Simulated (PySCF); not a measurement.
# One shape, several levels: H2O+ (SMILES [OH2+])

We compute a comparison of 5 runs (UB3LYP/6-31G*, UPBE/6-31G*, UPBE0/6-31G*, NEVPT2(3,3)/6-31G*, NEVPT2(7,6)/6-31G*) of H2O+. Input form: a Python script.

The calculation is run with PySCF 2.14.0.

4 further runs of the same task are left out: 4 set aside as unsound or not needed.

## (1) The molecule

The species is H2O+ (3 atoms), meant as a doublet with charge +1. SMILES: `[OH2+]`. The coordinates come from a GFN2-xTB relaxation.

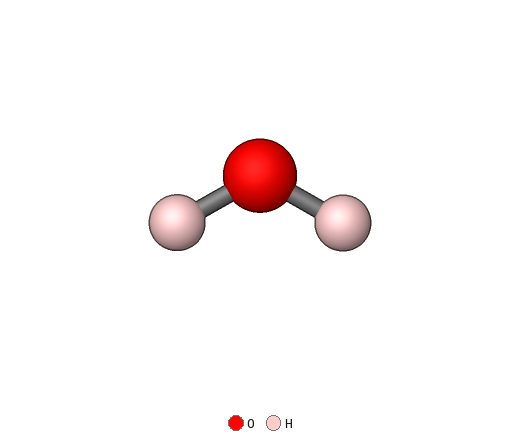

Viewed from a chosen angle; oxygen red, hydrogen pink.

## (2) A single-point energy at UB3LYP/6-31G(d) (spherical functions) (run 1)

The input, calc.py:

```python
# [OH2+]
from pyscf import gto, dft

mol = gto.M(
    atom='''
O   -0.257730   0.170410  -0.119700
H    0.490020   0.658280   0.340630
H   -0.232290  -0.828700  -0.220940
''',
    basis='6-31g*',
    spin=1,
    charge=1,
    verbose=3,
    max_memory=1860,
)

mf = dft.UKS(mol, xc='b3lyp')
mf.conv_tol = 1e-10
mf.grids.level = 5
mf.kernel()
if not mf.converged:
    mf = mf.newton().run(mf.mo_coeff, mf.mo_occ)

e_tot = mf.e_tot
print('Final energy', e_tot)
```

Run with:

```console
$ OMP_NUM_THREADS=1 python calc.py
```

Output:

```text
WARN: HOMO -0.417036181178893 >= LUMO -0.417036181178895

converged SCF energy = -75.9548015848944  <S^2> = 0.75262803  2S+1 = 2.0026263
Final energy -75.95480158489443
```

Run time: 3.3 s. Hardware: 1 thread of Intel Xeon Platinum 8259CL at 2.50GHz (Skylake/Cascade Lake), shared host; peak memory 0.18 GiB.

## (3) The energy at UPBE/6-31G(d) (spherical functions) (run 2)

The input, mol.xyz:

```xyz
3
H2O
O     -0.257730     0.170410    -0.119700
H      0.490020     0.658280     0.340630
H     -0.232290    -0.828700    -0.220940
```

The input, input.py:

```python
# [OH2+]
from pyscf import gto, dft

molecule = gto.M(
    atom='mol.xyz',
    verbose=3,
    charge=1,
    basis='6-31g*',
    spin=1,
    max_memory=1860,
)

myscf = dft.UKS(molecule, xc='pbe')
myscf.conv_tol = 1e-10
myscf.grids.level = 5
myscf.kernel()
if not myscf.converged:
    myscf = myscf.newton().run(myscf.mo_coeff, myscf.mo_occ)

energy = myscf.e_tot
print(f'total energy: {energy:.8f} hartree')
```

Run with:

```console
$ OMP_NUM_THREADS=1 python input.py
```

Output:

```text
converged SCF energy = -75.8698933023413  <S^2> = 0.75222518  2S+1 = 2.0022239
total energy: -75.86989330 hartree
```

It took 2.6 s on 1 thread of Intel Xeon Platinum 8259CL at 2.50GHz (Skylake/Cascade Lake), shared host; peak memory 0.18 GiB.

Runs 3 to 4 aren't shown in full; the table further down has their settings and results.

## (4) The energy at NEVPT2(7,6)/6-31G(d) (spherical functions) (run 5)

The input, start.xyz:

```xyz
3
H2O
O     -0.257730     0.170410    -0.119700
H      0.490020     0.658280     0.340630
H     -0.232290    -0.828700    -0.220940
```

The input, run.py:

```python
# [OH2+]
import numpy
from pyscf import gto, scf, mp, mcscf, mrpt

mol = gto.M(
    atom='start.xyz',
    max_memory=1860,
    basis='6-31g*',
    charge=1,
    verbose=4,
    spin=1,
)

mf = scf.ROHF(mol)
mf.conv_tol = 1e-10
mf.kernel()
if not mf.converged:
    mf = mf.newton().run(mf.mo_coeff, mf.mo_occ)

pt = mp.MP2(scf.addons.convert_to_uhf(mf)).run()
noons, natorbs = mcscf.addons.make_natural_orbitals(pt)
print('natural occupations', numpy.round(noons[:40], 4))
cas = mcscf.CASSCF(mf, 6, 7)
cas.fix_spin_(ss=0.75)
cas.natorb = True
cas.kernel(natorbs)
e_pt2 = mrpt.NEVPT(cas).kernel()
e_final = cas.e_tot + e_pt2
print('E = %.10f Eh' % e_final)
```

Run with:

```console
$ OMP_NUM_THREADS=1 python run.py
```

Output:

```text
PySCF version 2.14.0

[INPUT] num. atoms = 3
[INPUT] num. electrons = 9
[INPUT] charge = 1
[INPUT] spin (= nelec alpha-beta = 2S) = 1
[INPUT] symmetry False subgroup None
[INPUT] Mole.unit = angstrom
[INPUT] Symbol           X                Y                Z      unit          X                Y                Z       unit  Magmom
[INPUT]  1 O     -0.257730000000   0.170410000000  -0.119700000000 AA   -0.487039114084   0.322028228887  -0.226200217110 Bohr   0.0
[INPUT]  2 H      0.490020000000   0.658280000000   0.340630000000 AA    0.926003595559   1.243968913279   0.643697409811 Bohr   0.0
[INPUT]  3 H     -0.232290000000  -0.828700000000  -0.220940000000 AA   -0.438964481475  -1.566016039427  -0.417516089961 Bohr   0.0

[... 44 lines left out ...]
converged SCF energy = -75.6068062808744
[... 33 lines left out ...]
sorting_mo_energy = False
[... 32 lines left out ...]
1-step CASSCF converged in   9 macro (101 JK  24 micro) steps
[... 2 lines left out ...]
Natural orbital (expansion on meta-Lowdin AOs) in CAS space
[... 36 lines left out ...]
CASSCF energy = -75.6618114567524
[... 6 lines left out ...]
Natural orbital (expansion on meta-Lowdin AOs) in CAS space
[... 44 lines left out ...]
Nevpt2 Energy = -0.089473591081960
E = -75.7512850478 Eh
```

Run time: 2.1 s. Hardware: 1 thread of Intel Xeon Platinum 8259CL at 2.50GHz (Skylake/Cascade Lake), shared host; peak memory 0.12 GiB.

## (5) Overview of the runs

```
run                                     level  integration grid      active selection  energy (Eh)  HOMO energy (eV)  LUMO energy (eV)   ⟨S²⟩  wall time
  1       UB3LYP/6-31G* (spherical functions)                 5                     –   -75.954802            -21.86            -16.34  0.753      3.3 s
  2         UPBE/6-31G* (spherical functions)                 5                     –   -75.869893            -20.12            -17.85  0.752      2.6 s
  3        UPBE0/6-31G* (spherical functions)                 5                     –   -75.875418            -22.19            -15.64  0.753      2.8 s
  4  NEVPT2(3,3)/6-31G* (spherical functions)                 –  mp2 natural orbitals   -75.755029                 –                 –      –     0.88 s
  5  NEVPT2(7,6)/6-31G* (spherical functions)                 –  mp2 natural orbitals   -75.751285                 –                 –      –      2.1 s
```

## (6) Results

| quantity | value |
| --- | --- |
| run 5: total energy | -75.75129 Eh |

Totals of different functionals can't be ranked against each other. All runs together took 12 s, the longest 3.3 s.
